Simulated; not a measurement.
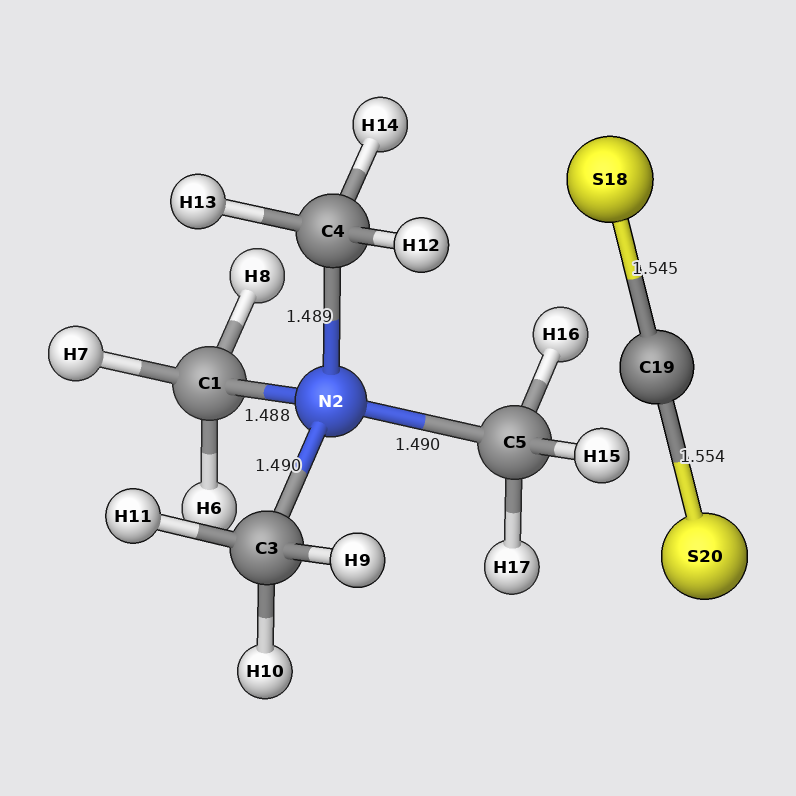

The numbers beside the sticks are distances in Å. Sticks don't show bond order. State: charge +1, singlet. The computed structure is the end point of a PBE0-D4/def2-TZVP optimisation. No frequency run is at hand to confirm it as a minimum.

Q: Assign a bond order to each marked bond.

A: C1–N2 single; N2–C3 single; N2–C4 single; N2–C5 single; S18–C19 double; C19–S20 double. This is one Lewis structure.

Q: Give the structure as SMILES.

A: C[N+](C)(C)C.S=C=S

Time and hardware: the PBE0-D4/def2-TZVP relaxation behind this took 39 s of wall time on one NVIDIA H100 GPU, with 4 threads (processor not recorded). Shared GPU; development build.
